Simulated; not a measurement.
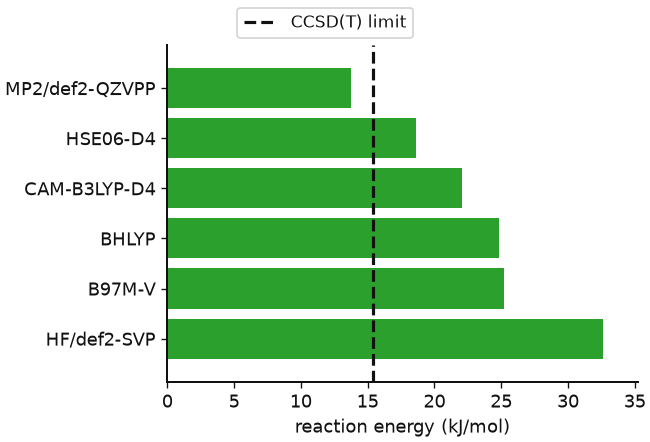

Electronic reaction energy of GaCl₂F ([F][Ga]([Cl])[Cl]) + H₂O (O) → GaHOCl₂ ([OH][Ga]([Cl])[Cl]) + HF (F) (SMILES in brackets) at several levels (functionals in def2-TZVPP unless a basis is named), isolated molecules at PBE0-D4 triple-zeta geometries, minima by their frequencies, no zero-point or thermal terms. The line is frozen-core CCSD(T) at the basis limit (MP2 extrapolated from triple and quadruple zeta, plus CCSD(T) less MP2 in a smaller set). No dispersion term is added to BHLYP. The distance of MP2/def2-QZVPP and HF/def2-SVP to the limit includes basis error.

**Which level comes closest to the line (CCSD(T) limit), and which misses most?**

Closest MP2/def2-QZVPP (13.8 kJ/mol), against 15.4 kJ/mol; farthest HF/def2-SVP (32.6 kJ/mol).

**Give the values.**

| level | kJ/mol | less CCSD(T) limit |
| --- | --- | --- |
| MP2/def2-QZVPP | 13.8 | −1.6 |
| HSE06-D4 | 18.6 | 3.2 |
| CAM-B3LYP-D4 | 22.1 | 6.7 |
| BHLYP | 24.8 | 9.4 |
| B97M-V | 25.2 | 9.8 |
| HF/def2-SVP | 32.6 | 17.2 |
| CCSD(T) limit | 15.4 | 0.0 |

Known limits of this run: no scalar relativity up to krypton; outer-core shells are correlated without core-valence functions, which makes the correlated values less sure.
